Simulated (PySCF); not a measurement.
## Geometry relaxation, with input and output: AlH6O3 (charge +3)

AlH6O3, charge +3, computed with PBE0-D3(BJ)/def2-SVPD geometry optimisation, gas phase (PySCF 2.14.0).

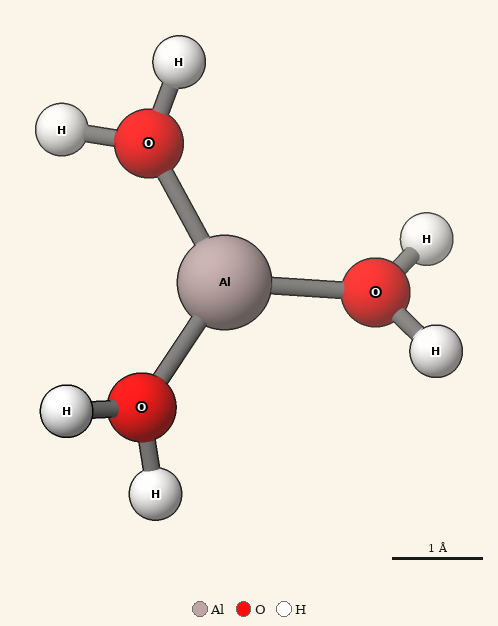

**Figure 1.** The structure as given in the input (ball-and-stick view, seen at an oblique angle). Sticks mark near contacts. Bond lengths as drawn: Al–O 1.72 to 1.77 Å and H–O 0.98 to 1.02 Å.

**Input file**
```
{"job": {"xc": "PBE0", "basis": "def2-SVPD", "d3": "d3bj", "grid": 2, "kind": "geom", "shake": 0.01}, "charge": 3, "multiplicity": 1, "parts": [{"atoms": "0-0", "charge": 3, "multiplicity": 1}, {"atoms": "1-3", "charge": 0, "multiplicity": 1}, {"atoms": "4-6", "charge": 0, "multiplicity": 1}, {"atoms": "7-9", "charge": 0, "multiplicity": 1}]}
Al     0.311847     0.855738    -0.390993
O      0.628602    -0.404572    -1.522879
H      0.712231    -0.358094    -2.527363
H      0.817035    -1.373972    -1.346012
O     -0.414586     0.533372     1.147880
H     -0.320934     1.056401     2.014028
H     -0.999586    -0.218034     1.436210
O      0.665276     2.537671    -0.813550
H      1.359225     2.900959    -1.395603
H      0.191006     3.368528    -0.491012
```

The first line tells a small driver script what to run in PySCF; the rest is the geometry in Å.

Run on 1 CPU thread, shared host.

Command:
```bash
OMP_NUM_THREADS=1 python <driver script> task.json out
```

**The program's output**
```
step   0  E = -469.88200850  max force = 0.043946
step   1  E = -469.88696319  max force = 0.016559
step   2  E = -469.88765275  max force = 0.005023
step   3  E = -469.88781606  max force = 0.001332
step   4  E = -469.88782915  max force = 0.000320
optimisation converged
```

**Trajectory as extended XYZ (Å, eV, eV/Å), 5 frames, from step=0 to step=4**
```
10
Properties=species:S:1:pos:R:3:forces:R:3 step=0 energy=-12786.14072
Al    0.3119    0.8557   -0.3910    0.1175   0.9349  -0.0988
O     0.6286   -0.4046   -1.5229    0.5294  -1.6792  -1.6682
H     0.7122   -0.3581   -2.5274   -0.1251   0.2504   0.4729
H     0.8170   -1.3740   -1.3460   -0.0965   0.2792   0.2017
O    -0.4146    0.5334    1.1479   -0.5695   0.1012   2.2598
H    -0.3209    1.0564    2.0140    0.0961  -0.1817  -0.7644
H    -0.9996   -0.2180    1.4362   -0.0511  -0.1731  -0.3026
O     0.6653    2.5377   -0.8135   -0.7110   1.0269   0.5394
H     1.3592    2.9010   -1.3956    0.7024   0.0377  -0.5724
H     0.1910    3.3685   -0.4910    0.1080  -0.5964  -0.0673
10
Properties=species:S:1:pos:R:3:forces:R:3 step=1 energy=-12786.27554
Al    0.3128    0.8885   -0.3806   -0.0563  -0.0428   0.0781
O     0.6144   -0.4419   -1.5726   -0.1562   0.5036   0.4910
H     0.4787   -0.3626   -2.5490    0.0610  -0.1853  -0.2083
H     0.9036   -1.3666   -1.3633    0.0388  -0.1086  -0.1381
O    -0.4189    0.5201    1.2355    0.1117  -0.2171  -0.8515
H    -0.2435    1.0004    2.0765   -0.0542   0.0852   0.4078
H    -1.0475   -0.2309    1.4144    0.0524   0.1534   0.2006
O     0.6939    2.5982   -0.8184    0.2759  -0.5837  -0.1536
H     1.4464    2.8837   -1.4100   -0.2177   0.1076   0.1522
H     0.2083    3.4055   -0.5237   -0.0554   0.2875   0.0219
10
Properties=species:S:1:pos:R:3:forces:R:3 step=2 energy=-12786.29430
Al    0.3070    0.8905   -0.3842   -0.0532   0.0239  -0.0025
O     0.6030   -0.4288   -1.5777   -0.0202   0.0404   0.2212
H     0.4936   -0.4017   -2.5643   -0.0129   0.0836  -0.0549
H     0.9003   -1.3511   -1.3603    0.0183  -0.0366  -0.0072
O    -0.4118    0.5205    1.2278    0.0677  -0.0578  -0.2583
H    -0.2506    0.9889    2.0884    0.0058   0.0327   0.0262
H    -1.0434   -0.2218    1.4192   -0.0204   0.0085   0.0712
O     0.6937    2.5937   -0.8155    0.0596  -0.1685  -0.0207
H     1.4374    2.8902   -1.4054   -0.0381   0.0464   0.0152
H     0.2189    3.4141   -0.5191   -0.0066   0.0276   0.0099
10
Properties=species:S:1:pos:R:3:forces:R:3 step=3 energy=-12786.29875
Al    0.3030    0.8866   -0.3857   -0.0262  -0.0192   0.0050
O     0.6017   -0.4307   -1.5697   -0.0115   0.0169  -0.0097
H     0.4965   -0.3790   -2.5581    0.0168  -0.0071   0.0438
H     0.9013   -1.3570   -1.3671   -0.0072   0.0084  -0.0141
O    -0.4129    0.5165    1.2194    0.0685   0.0683   0.0245
H    -0.2453    0.9988    2.0746   -0.0223  -0.0397  -0.0666
H    -1.0469   -0.2179    1.4311   -0.0262  -0.0267   0.0170
O     0.6963    2.5834   -0.8163   -0.0529   0.0206   0.0470
H     1.4347    2.8905   -1.4049    0.0342   0.0193  -0.0334
H     0.2198    3.4035   -0.5145    0.0267  -0.0409  -0.0136
10
Properties=species:S:1:pos:R:3:forces:R:3 step=4 energy=-12786.29911
Al    0.3005    0.8866   -0.3862   -0.0141  -0.0050  -0.0008
O     0.6000   -0.4298   -1.5690   -0.0005   0.0013  -0.0035
H     0.5005   -0.3768   -2.5570    0.0081   0.0000   0.0060
H     0.8981   -1.3567   -1.3678   -0.0058  -0.0005  -0.0017
O    -0.4120    0.5160    1.2187    0.0164   0.0067   0.0096
H    -0.2458    0.9986    2.0720   -0.0037  -0.0007  -0.0095
H    -1.0461   -0.2187    1.4332   -0.0053  -0.0077  -0.0002
O     0.6966    2.5826   -0.8159   -0.0109   0.0108   0.0124
H     1.4340    2.8905   -1.4068    0.0095   0.0023  -0.0117
H     0.2224    3.4021   -0.5122    0.0063  -0.0071  -0.0006
```

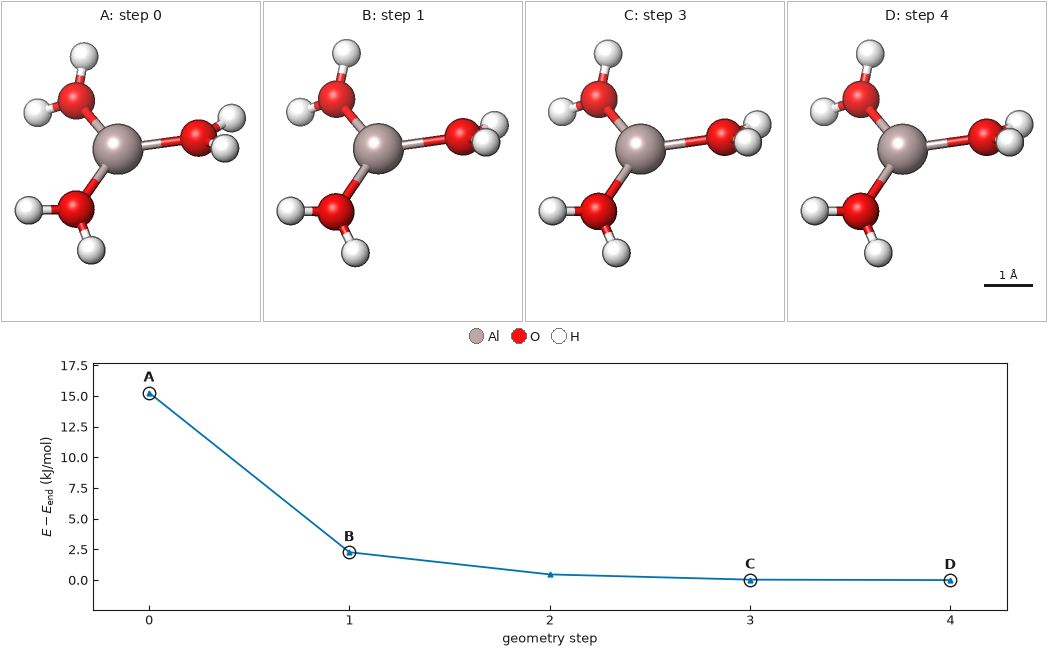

**Figure 2.** Frames of the relaxation (ball-and-stick view, seen at a tilt) above the curves, on which the letters mark them (steps are counted from 0).

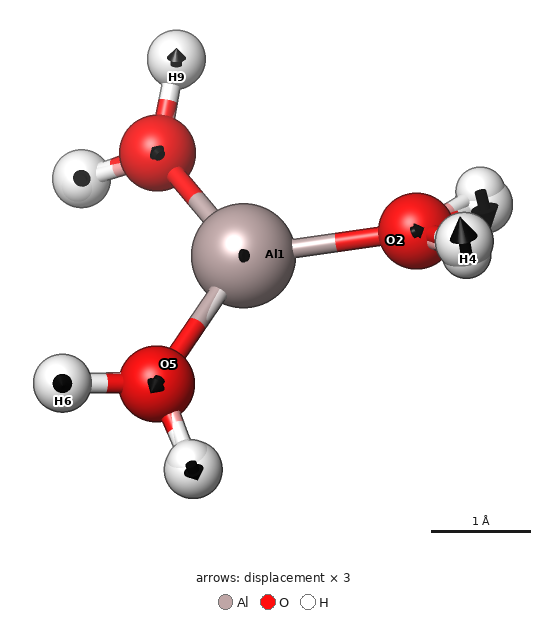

**Figure 3.** Start (faint) and end (solid) with the displacements as black arrows, magnified 3 times (ball-and-stick view, seen at a tilt). The two geometries are laid on each other by the best rigid fit. After 4 geometry steps the energy has fallen by 15.3 kJ/mol. Largest force component: 2.3 eV/Å at the start, 0.016 eV/Å at the end. The largest moves after the best rigid fit, 0.15 Å, are those of H3 and H4. By element the largest moves are H 0.15 Å, O 0.07 Å, Al 0.03 Å. Among the contacts that change: Al1–O2 1.723 → 1.795 Å, Al1–O5 1.732 → 1.795 Å, Al1–O8 1.770 → 1.794 Å, O5–H6 1.016 → 0.994 Å. Among the angles that change: H6–O5–H7 101.3° → 106.3°, H3–O2–H4 101.8° → 106.3°, H9–O8–H10 102.6° → 106.3°. (Atoms are counted from 1 in the order of the input.)

**Summary**

| quantity | value |
| --- | --- |
| outcome | converged |
| total energy | −469.887829 hartree |
| point group | C2 |
| wall time | 29 s |
| peak memory | 0.57 GiB |

Hardware: one thread of Arm Neoverse V2. The machine was shared with other jobs.
